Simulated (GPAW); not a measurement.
## NbSi2As4 monolayer: dipole along the normal against field, fitted and tested on a withheld row

System: NbSi2As4 monolayer, 4 As, 2 Si and 1 Nb in the cell. Cell as run: a = 3.680, b = 3.680, c = 26.034 Å, angles 90.0, 90.0, 120.0°, 7 atoms. From the study “Screening of a field by NbSi2As4 monolayer”.

Method: GPAW, PAW setups; layer in a repeated cell with vacuum, relaxation of atoms and in-plane cell; induced dipole against applied field (GPAW 26.7.0). Settings shared by all rows: cutoff 400 eV. One magnetic start was tried; another order may lie lower. The layer's cell and atoms come from the relaxation; spin-orbit coupling and temperature are left out.

Computed values, one withheld:

| field (V/Å) | dipole along the normal (e·Å) |
| --- | --- |
| -0.2 | -0.1578 |
| -0.1 | ? |
| -0.05 | -0.0395 |
| 0 | -0.0007 |
| 0.05 | 0.0395 |
| 0.1 | 0.0789 |
| 0.2 | 0.1578 |
| 0.3 | 0.2368 |

Choose a law, fit it, and give the withheld dipole along the normal (field = -0.1 V/Å).

**Law.** In a weak field the induced dipole is proportional to the field, so the points should lie on a straight line whose intercept is the permanent dipole. In symbols, p = c0 + c1 F, with dipole along the normal in e·Å.

**Fit.** Least squares on 7 rows: the means are 0.0571429 for F and 0.045 for the value; the sums about the means are Sxx = 0.162143 and Sxy = 0.128. So c1 = Sxy/Sxx = 0.789427 and c0 = 0.045 − c1 × 0.0571429 = -1.1013e-4.

| field (V/Å) | computed | fit | computed − fit |
| --- | --- | --- | --- |
| -0.2 | -0.1578 | -0.15800 | 0.00020 |
| -0.05 | -0.0395 | -0.03958 | 0.00008 |
| 0 | -0.0007 | -0.00011 | -0.00059 |
| 0.05 | 0.0395 | 0.03936 | 0.00014 |
| 0.1 | 0.0789 | 0.07883 | 0.00007 |
| 0.2 | 0.1578 | 0.15778 | 0.00002 |
| 0.3 | 0.2368 | 0.23672 | 0.00008 |

The slope, 0.789 e Å²/V, is the response of the cell; times 14.40 eV Å it is a polarisability volume α of 11.4 Å³. Over the cell's area of 11.73 Å², 4πα/A = 12.2 Å, which in a slab model is d (1 − 1/ε).

**Prediction.** At field = -0.1 V/Å the law predicts -0.07905 e·Å. The computed value is -0.0789 e·Å, 0.00015 above the prediction (0.2 % of it). The row lies between fitted rows, so this is an interpolation. The miss is smaller than the rms residual of the fit, 0.00025.

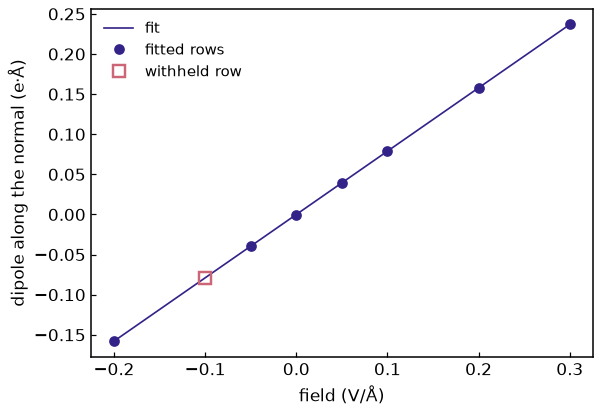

The rows, the fitted law and the withheld row.

Measured cost of this study's runs, whether or not they are used above (GPAW, whole script, PBE, spin-polarised, NbSi2As4, 7 atoms, k-mesh 9×9, cutoff 400 eV): 8 runs, 4.2 to 18 min each, on 1 thread of Arm Neoverse V1, shared host.

[Hosts, paths, dates, database ids (printed as entryN), source tags and the programs' standing remarks are cut or masked in the printed files.]
